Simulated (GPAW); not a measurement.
# BClF (SMILES F[B]Cl): U-revPBE/real-space grid (scalar-relativistic datasets)

We compute ionisation energies of BClF. 

The results are computed with GPAW 26.7.0.

2 further runs of the same task are left out: 1 that didn't finish, 1 set aside as unsound or not needed.

### 1 The structure to begin with

The species is BClF (3 atoms), meant as a doublet with charge 0. As SMILES, `F[B]Cl`. The shape is that of a GFN2-xTB optimisation.

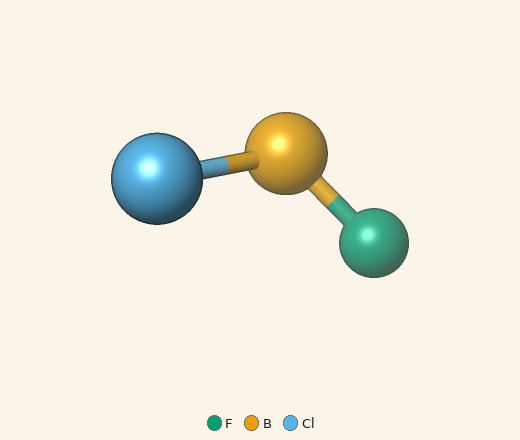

The structure, seen from a chosen angle (fluorine teal, boron amber, chlorine blue).

### 2 Ionisation energies at U-revPBE/real-space grid (scalar-relativistic datasets)

The input, gs.xyz:

```xyz
3

F      0.525930     1.064250     0.395700
B     -0.391190     0.306940    -0.178100
Cl    -0.134740    -1.371190    -0.217610
```

The input, run.py:

```python
from ase.io import read
from gpaw import GPAW

# Atomic positions
system = read('gs.xyz')
system.center(vacuum=4.5)

energies = {}
for name, charge, unpaired in [('neutral', 0, 1), ('oxidised', 1, 0)]:
    system.set_initial_magnetic_moments([unpaired / len(system)] * len(system))
    dft = GPAW(mode='fd',
               maxiter=100,
               occupations={'name': 'fermi-dirac', 'width': 0.01, 'fixmagmom': unpaired > 0},
               h=0.18,
               xc='revPBE',
               symmetry='off',
               charge=charge,
               txt='-')
    system.calc = dft
    energies[name] = system.get_potential_energy()
    print(f'{name:10} {energies[name]:12.5f} eV')

ip = energies['oxidised'] - energies['neutral']
print(f'Vertical IP = {ip:.3f} eV')
```

Run with:

```sh
$ OMP_NUM_THREADS=1 python run.py
```

What it wrote:

```text
__  _  _
 | _ |_)|_||  |
 |__||  | ||/\| - 26.7.0

units:  Angstrom and eV
cores:  1
OpenMP: False

Versions:
  Python: 3.12.14
  ASE:    3.29.0
  Numpy:  2.5.5
  Scipy:  1.18.1
  Libxc:  7.0.0

        _gpaw.cpython-312-x86_64-linux-gnu.so

Input parameters:
  mode=FD(),
  charge=0.0,
  h=0.18,
  maxiter=100,
  occupations=Occupations(name='fermi-dirac', width=0.01, fixmagmom=True),
  symmetry=Symmetry(point_group=False, time_reversal=False),
  xc=XC(name='revPBE')

Diagonalizing LCAO Hamiltonian
Converting LCAO to fd mode
        .-----------------------.
       /|                       |
      / |                       |
     /  |                       |
    /   |                       |
   /    |                       |
  /     |                       |
 *      |                       |
 |      |         F             |
 |      |                       |
 |      |       B               |
 |      |      Cl               |
 |      .-----------------------.
 |     /                       /
 |    /                       /
 |   /                       /
 |  /                       /
 | /                       /
 |/                       /
 *-----------------------*

Atoms  # Å, Bohr magnetons
|   | symbol |        x |        y |        z |    initial magnetic moments |
|---|--------|----------|----------|----------|-----------------------------|
| 0 |      F | 5.417120 | 6.935440 | 5.113310 | ( 0.0000,  0.0000,  0.3333) |
| 1 |      B | 4.500000 | 6.178130 | 4.539510 | ( 0.0000,  0.0000,  0.3333) |
| 2 |     Cl | 4.756450 | 4.500000 | 4.500000 | ( 0.0000,  0.0000,  0.3333) |

Unit cell  # Å
| periodic |        x |         y |        z |   lengths |    angles |
|----------|----------|-----------|----------|-----------|-----------|
|       no | 9.917120 |  0.000000 | 0.000000 |  9.917120 | 90.000000 |
|       no | 0.000000 | 11.435440 | 0.000000 | 11.435440 | 90.000000 |
|       no | 0.000000 |  0.000000 | 9.613310 |  9.613310 | 90.000000 |

Number of symmetries: 1
Symmetry operations  # r_c * U_cc + t_c -> r_c
|   | kind |            matrix            |
|---|------|------------------------------|
| 0 |  E   |  1, 0, 0,  0, 1, 0,  0, 0, 1 |

BZ-sampling:
  Number of BZ points: 1
  Number of IBZ points: 1

  Monkhorst-Pack size: [1, 1, 1]
  Monkhorst-Pack shift: [0, 0, 0]

K-points  # in reciprocal-cell coordinates
|   |                                coordinates |     weight |
|---|--------------------------------------------|------------|
| 0 | (  0.00000000,   0.00000000,   0.00000000) | 1.00000000 |

Uniform wave function grid shape: (np.int64(55), np.int64(63), np.int64(51))
Spin-components: 2 (collinear spins)
Bands:           12
Projectors:      15
Spin-degeneracy: 1
Datatype:        float64

  Storage: CPU
  Wave functions: 33_929_280 bytes (33_929_280 per core)

Parallelization:
  kpt:    1
  domain: 1
  band:   1

Density:
  Valence electrons: 17.0
  Components: 2
  Grid points: [56 64 52]
  Charge: 0.0  # |e|

Potential:
  Grid points: [56 64 52]

species:
  F:
    name:    Fluorine
    Z:       9.0
    valence: 7
    core:    2
    charge:  0.0  # [|e|]
    file:    F.revPBE.gz
    compensation charges:
      type: gauss
      rc: 0.20  # [Å]
      lmax: 2
    cutoffs:
      filter: 1.14  # [Å]
      core: 0.74  # [Å]
    projectors
    | kind |    occ | energy [eV] | rcut [Å] |
    |------|--------|-------------|----------|
    |   2s |  2.000 |     -29.933 |    0.635 |
    |   2p |  5.000 |     -11.043 |    0.635 |
    |    s |        |      -2.721 |    0.635 |
    |    p |        |      16.168 |    0.635 |
    |    d |        |       0.000 |    0.635 |

    Using partial waves for F as LCAO basis

  B:
    name:    Boron
    Z:       5.0
    valence: 3
    core:    2
    charge:  0.0  # [|e|]
    file:    B.revPBE.gz
    compensation charges:
      type: gauss
      rc: 0.20  # [Å]
      lmax: 2
    cutoffs:
      filter: 1.14  # [Å]
      core: 1.38  # [Å]
    projectors
    | kind |    occ | energy [eV] | rcut [Å] |
    |------|--------|-------------|----------|
    |   2s |  2.000 |      -9.465 |    0.635 |
    |   2p |  1.000 |      -3.568 |    0.635 |
    |    s |        |      17.746 |    0.635 |
    |    p |        |      23.644 |    0.635 |
    |    d |        |       0.000 |    0.635 |

    Using partial waves for B as LCAO basis

  Cl:
    name:    Chlorine
    Z:       17.0
    valence: 7
    core:    10
    charge:  0.0  # [|e|]
    file:    Cl.revPBE.gz
    compensation charges:
      type: gauss
      rc: 0.25  # [Å]
      lmax: 2
    cutoffs:
      filter: 1.40  # [Å]
      core: 1.49  # [Å]
    projectors
    | kind |    occ | energy [eV] | rcut [Å] |
    |------|--------|-------------|----------|
    |   3s |  2.000 |     -20.668 |    0.794 |
    |   3p |  5.000 |      -8.559 |    0.794 |
    |    s |        |       6.544 |    0.794 |
    |    p |        |      18.652 |    0.794 |
    |    d |        |       0.000 |    0.794 |

    Using partial waves for Cl as LCAO basis

Reference energy: -15944.320753  # eV

eigensolver:
  PPCG
  Converge bands: occupied
  niter=2

density mixing:
  MSR1-Mixer
  Pratt-step length: 0.05
  Maximum mixing coefficient: 0.75
  Old densities: 10
  SVD Regularization: 0.005
  Good broyden scale: 1.0
  Trust region scale: 1.0
  Backstep threshold: 4.0
  History deletion threshold: 6.0
  Fourier metric: weight=20.0, sigma=0.015

occupation numbers:
  Fixed magnetic moment: 1.000
  Fermi-Dirac:
    width: 0.0100  # eV

FastPoissonSolver using
    Stencil: 6*3+1=19 point O(h^6) finite-difference Laplacian
    FFT axes: []
    FST axes: [np.int64(2), np.int64(0), np.int64(1)]

xc functional:
  name: revPBE with 2 nearest neighbor stencil
interpolation: tri-quintic # 5. degree polynomial

Initialization done in: 1.616 s

convergence criteria:
- Maximum [total energy] change in last 3 cyles: 0.0005 eV / valence electron
- Maximum integral of absolute [dens]ity change: 0.0001 electrons / valence electron
- Maximum integral of absolute [eigenst]ate change: 4e-08 eV^2 / valence electron
maximum number of iterations: 100

SCF iterations
|iter     |     time |      energy | eigst |  dens |  magmom |
|---------|----------|-------------|-------|-------|---------|
|iter:   1| 00:00:02 |  -12.327840 | +0.96 |       |  +0.9942|
|iter:   2| 00:00:04 |  -12.351201 | -0.18 | -0.83 |  +0.9945|
|iter:   3| 00:00:05 |  -12.440712 | +0.06 | -0.86 |  +0.9980|
|iter:   4| 00:00:07 |  -12.477116 | -0.57 | -1.23 |  +0.9990|
|iter:   5| 00:00:08 |  -12.506601 | -1.42 | -1.54 |  +0.9998|
|iter:   6| 00:00:09 |  -12.511378 | -1.78 | -2.00 |  +1.0000|
|iter:   7| 00:00:10 |  -12.511875c| -2.76 | -2.48 |  +1.0000|
|iter:   8| 00:00:12 |  -12.511932c| -3.38 | -2.98 |  +1.0000|
|iter:   9| 00:00:13 |  -12.511942c| -4.10 | -3.34 |  +1.0000|
|iter:  10| 00:00:14 |  -12.511945c| -4.71 | -3.78 |  +1.0000|
|iter:  11| 00:00:16 |  -12.511945c| -5.38 | -4.20c|  +1.0000|
|iter:  12| 00:00:17 |  -12.511945c| -6.03 | -4.66c|  +1.0000|
|iter:  13| 00:00:19 |  -12.511945c| -6.64 | -5.02c|  +1.0000|
|iter:  14| 00:00:20 |  -12.511945c| -7.22 | -5.37c|  +1.0000|
|iter:  15| 00:00:21 |  -12.511945c| -7.66c| -5.71c|  +1.0000|

Converged in 15 steps
SCF loop duration: 19.401 s (1.293 s/step)
Energy contributions relative to reference atoms: (reference = -15944.320753)

Energy contributions:
  Kinetic:          17.115650
  Coulomb:         -17.299391
  Zero:              0.393149
  External:          0.000000
  Xc:              -12.721354
  Entropy:          -0.000000
  Spinorbit:         0.000000
  ----------------------------
  Free energy:     -12.511945
  Extrapolated:    -12.511945

dipole moment: (-0.018272, -0.068792, -0.017251)  # |e|*Ang

Total magnetic moment: (0.000000, 0.000000, 1.000000)

Local magnetic moments
|        x |        y |        z |
|----------|----------|----------|
| 0.000000 | 0.000000 | 0.041938 |  # F    0
| 0.000000 | 0.000000 | 0.163609 |  # B    1
| 0.000000 | 0.000000 | 0.049674 |  # Cl   2

Fermi levels: -3.646, -5.343
Eigenvalues  # (at kpt = [0.000, 0.000, 0.000])
| band index |      eig [eV] | occ [0-1] |      eig [eV] | occ [0-1] |
|------------|---------------|-----------|---------------|-----------|
|          0 |       -31.304 |     1.000 |       -31.203 |     1.000 |
|          1 |       -21.922 |     1.000 |       -21.801 |     1.000 |
|          2 |       -14.218 |     1.000 |       -14.044 |     1.000 |
|          3 |       -12.244 |     1.000 |       -12.043 |     1.000 |
|          4 |       -11.805 |     1.000 |       -11.715 |     1.000 |
|          5 |       -11.349 |     1.000 |       -10.938 |     1.000 |
|          6 |        -9.032 |     1.000 |        -8.987 |     1.000 |
|          7 |        -8.690 |     1.000 |        -8.565 |     1.000 |
|          8 |        -5.604 |     1.000 |        -3.132 |     0.000 |
|          9 |        -2.434 |     0.000 |        -1.510 |     0.000 |
|         10 |         0.021 |     0.000 |         0.282 |     0.000 |
|         11 |         0.495 |     0.000 |         0.750 |     0.000 |

Gap: 2.472 eV
Transition (v -> c):
  (s=0, k=0, n=8, [0.00, 0.00, 0.00]) -> (s=1, k=0, n=8, [0.00, 0.00, 0.00])
No difference between direct/indirect transitions
vacuum-level: 0.000  # V
neutral       -12.51194 eV
  __  _  _
 | _ |_)|_||  |
 |__||  | ||/\| - 26.7.0

units:  Angstrom and eV
cores:  1
OpenMP: False

Versions:
  Python: 3.12.14
  ASE:    3.29.0
  Numpy:  2.5.5
  Scipy:  1.18.1
  Libxc:  7.0.0

        _gpaw.cpython-312-x86_64-linux-gnu.so

Input parameters:
  mode=FD(),
  charge=1,
  h=0.18,
  maxiter=100,
  occupations=Occupations(name='fermi-dirac', width=0.01, fixmagmom=False),
  symmetry=Symmetry(point_group=False, time_reversal=False),
  xc=XC(name='revPBE')

timing:  # [seconds]
  Total: 21.039  # ━━━━━━━━━━━━━━━━━━━━━━━━━━━━━━━━━━━━━━━━━━━━━━━━━━━━━━━━━━
  Init:   1.615  # ━━━━╸
  SCF:   19.401  # ━━━━━━━━━━━━━━━━━━━━━━━━━━━━━━━━━━━━━━━━━━━━━━━━━━━━━╸

Max RSS: 664.680  # MiB

Diagonalizing LCAO Hamiltonian
Converting LCAO to fd mode
        .-----------------------.
       /|                       |
      / |                       |
     /  |                       |
    /   |                       |
   /    |                       |
  /     |                       |
 *      |                       |
 |      |         F             |
 |      |                       |
 |      |       B               |
 |      |      Cl               |
 |      .-----------------------.
 |     /                       /
 |    /                       /
 |   /                       /
 |  /                       /
 | /                       /
 |/                       /
 *-----------------------*

Atoms  # Å, Bohr magnetons
|   | symbol |        x |        y |        z |    initial magnetic moments |
|---|--------|----------|----------|----------|-----------------------------|
| 0 |      F | 5.417120 | 6.935440 | 5.113310 | ( 0.0000,  0.0000,  0.0000) |
| 1 |      B | 4.500000 | 6.178130 | 4.539510 | ( 0.0000,  0.0000,  0.0000) |
| 2 |     Cl | 4.756450 | 4.500000 | 4.500000 | ( 0.0000,  0.0000,  0.0000) |

Unit cell  # Å
| periodic |        x |         y |        z |   lengths |    angles |
|----------|----------|-----------|----------|-----------|-----------|
|       no | 9.917120 |  0.000000 | 0.000000 |  9.917120 | 90.000000 |
|       no | 0.000000 | 11.435440 | 0.000000 | 11.435440 | 90.000000 |
|       no | 0.000000 |  0.000000 | 9.613310 |  9.613310 | 90.000000 |

Number of symmetries: 1
Symmetry operations  # r_c * U_cc + t_c -> r_c
|   | kind |            matrix            |
|---|------|------------------------------|
| 0 |  E   |  1, 0, 0,  0, 1, 0,  0, 0, 1 |

BZ-sampling:
  Number of BZ points: 1
  Number of IBZ points: 1

  Monkhorst-Pack size: [1, 1, 1]
  Monkhorst-Pack shift: [0, 0, 0]

K-points  # in reciprocal-cell coordinates
|   |                                coordinates |     weight |
|---|--------------------------------------------|------------|
| 0 | (  0.00000000,   0.00000000,   0.00000000) | 1.00000000 |

Uniform wave function grid shape: (np.int64(55), np.int64(63), np.int64(51))
Spin-components: 1 (collinear spins)
Bands:           12
Projectors:      15
Spin-degeneracy: 2
Datatype:        float64

  Storage: CPU
  Wave functions: 16_964_640 bytes (16_964_640 per core)

Parallelization:
  kpt:    1
  domain: 1
  band:   1

Density:
  Valence electrons: 17.0
  Components: 1
  Grid points: [56 64 52]
  Charge: 1.0  # |e|

Potential:
  Grid points: [56 64 52]

species:
  F:
    name:    Fluorine
    Z:       9.0
    valence: 7
    core:    2
    charge:  0.0  # [|e|]
    file:    F.revPBE.gz
    compensation charges:
      type: gauss
      rc: 0.20  # [Å]
      lmax: 2
    cutoffs:
      filter: 1.14  # [Å]
      core: 0.74  # [Å]
    projectors
    | kind |    occ | energy [eV] | rcut [Å] |
    |------|--------|-------------|----------|
    |   2s |  2.000 |     -29.933 |    0.635 |
    |   2p |  5.000 |     -11.043 |    0.635 |
    |    s |        |      -2.721 |    0.635 |
    |    p |        |      16.168 |    0.635 |
    |    d |        |       0.000 |    0.635 |

    Using partial waves for F as LCAO basis

  B:
    name:    Boron
    Z:       5.0
    valence: 3
    core:    2
    charge:  0.0  # [|e|]
    file:    B.revPBE.gz
    compensation charges:
      type: gauss
      rc: 0.20  # [Å]
      lmax: 2
    cutoffs:
      filter: 1.14  # [Å]
      core: 1.38  # [Å]
    projectors
    | kind |    occ | energy [eV] | rcut [Å] |
    |------|--------|-------------|----------|
    |   2s |  2.000 |      -9.465 |    0.635 |
    |   2p |  1.000 |      -3.568 |    0.635 |
    |    s |        |      17.746 |    0.635 |
    |    p |        |      23.644 |    0.635 |
    |    d |        |       0.000 |    0.635 |

    Using partial waves for B as LCAO basis

  Cl:
    name:    Chlorine
    Z:       17.0
    valence: 7
    core:    10
    charge:  0.0  # [|e|]
    file:    Cl.revPBE.gz
    compensation charges:
      type: gauss
      rc: 0.25  # [Å]
      lmax: 2
    cutoffs:
      filter: 1.40  # [Å]
      core: 1.49  # [Å]
    projectors
    | kind |    occ | energy [eV] | rcut [Å] |
    |------|--------|-------------|----------|
    |   3s |  2.000 |     -20.668 |    0.794 |
    |   3p |  5.000 |      -8.559 |    0.794 |
    |    s |        |       6.544 |    0.794 |
    |    p |        |      18.652 |    0.794 |
    |    d |        |       0.000 |    0.794 |

    Using partial waves for Cl as LCAO basis

Reference energy: -15944.320753  # eV

eigensolver:
  PPCG
  Converge bands: occupied
  niter=2

density mixing:
  MSR1-Mixer
  Pratt-step length: 0.05
  Maximum mixing coefficient: 0.75
  Old densities: 10
  SVD Regularization: 0.005
  Good broyden scale: 1.0
  Trust region scale: 1.0
  Backstep threshold: 4.0
  History deletion threshold: 6.0
  Fourier metric: weight=20.0, sigma=0.015

occupation numbers:
  Fermi-Dirac:
    width: 0.0100  # eV

FastPoissonSolver using
    Stencil: 6*3+1=19 point O(h^6) finite-difference Laplacian
    FFT axes: []
    FST axes: [np.int64(2), np.int64(0), np.int64(1)]

xc functional:
  name: revPBE with 2 nearest neighbor stencil
interpolation: tri-quintic # 5. degree polynomial

Initialization done in: 1.387 s

convergence criteria:
- Maximum [total energy] change in last 3 cyles: 0.0005 eV / valence electron
- Maximum integral of absolute [dens]ity change: 0.0001 electrons / valence electron
- Maximum integral of absolute [eigenst]ate change: 4e-08 eV^2 / valence electron
maximum number of iterations: 100

SCF iterations
|iter     |     time |      energy | eigst |  dens |
|---------|----------|-------------|-------|-------|
|iter:   1| 00:00:23 |   -7.639480 | +1.08 |       |
|iter:   2| 00:00:24 |   -6.733566 | -0.02 | -0.74 |
|iter:   3| 00:00:24 |   -3.237236 | +0.62 | -0.78 |
|iter:   4| 00:00:25 |   -3.122360 | -0.26 | -1.28 |
|iter:   5| 00:00:26 |   -3.085685 | -1.03 | -1.57 |
|iter:   6| 00:00:26 |   -3.076570 | -1.60 | -1.81 |
|iter:   7| 00:00:27 |   -3.075729 | -2.32 | -2.43 |
|iter:   8| 00:00:28 |   -3.075709c| -3.31 | -2.85 |
|iter:   9| 00:00:28 |   -3.075708c| -4.15 | -3.64 |
|iter:  10| 00:00:29 |   -3.075707c| -4.91 | -3.98 |
|iter:  11| 00:00:30 |   -3.075708c| -5.47 | -4.42c|
|iter:  12| 00:00:31 |   -3.075708c| -6.22 | -4.85c|
|iter:  13| 00:00:31 |   -3.075708c| -6.86 | -5.16c|
|iter:  14| 00:00:32 |   -3.075708c| -7.56c| -5.91c|

Converged in 14 steps
SCF loop duration: 9.500 s (0.679 s/step)
Energy contributions relative to reference atoms: (reference = -15944.320753)

Energy contributions:
  Kinetic:          -1.455295
  Coulomb:           0.837701
  Zero:              0.404997
  External:          0.000000
  Xc:               -2.863111
  Entropy:          -0.000000
  Spinorbit:         0.000000
  ----------------------------
  Free energy:      -3.075708
  Extrapolated:     -3.075708

dipole moment: (4.493274, 5.721301, 4.486374)  # |e|*Ang

Fermi level: -15.628
Eigenvalues  # (at kpt = [0.000, 0.000, 0.000])
| band index |      eig [eV] | occ [0-2] |
|------------|---------------|-----------|
|          0 |       -39.148 |     2.000 |
|          1 |       -29.529 |     2.000 |
|          2 |       -21.865 |     2.000 |
|          3 |       -19.888 |     2.000 |
|          4 |       -19.395 |     2.000 |
|          5 |       -18.984 |     2.000 |
|          6 |       -16.295 |     2.000 |
|          7 |       -15.989 |     2.000 |
|          8 |       -12.963 |     0.000 |
|          9 |        -9.911 |     0.000 |
|         10 |        -5.355 |     0.000 |
|         11 |        -5.180 |     0.000 |

Gap: 3.026 eV
Transition (v -> c):
  (s=0, k=0, n=7, [0.00, 0.00, 0.00]) -> (s=0, k=0, n=8, [0.00, 0.00, 0.00])
No difference between direct/indirect transitions
vacuum-level: 0.000  # V
oxidised       -3.07571 eV
Vertical IP = 9.436 eV
```

Run time: 32 s. Hardware: 1 thread of Intel Xeon 6975P-C (Granite Rapids), shared host; peak memory 0.65 GiB.

### 3 What came out

Level: U-revPBE/real-space grid (scalar-relativistic datasets).

| quantity | value |
| --- | --- |
| first ionisation energy | 9.44 eV |
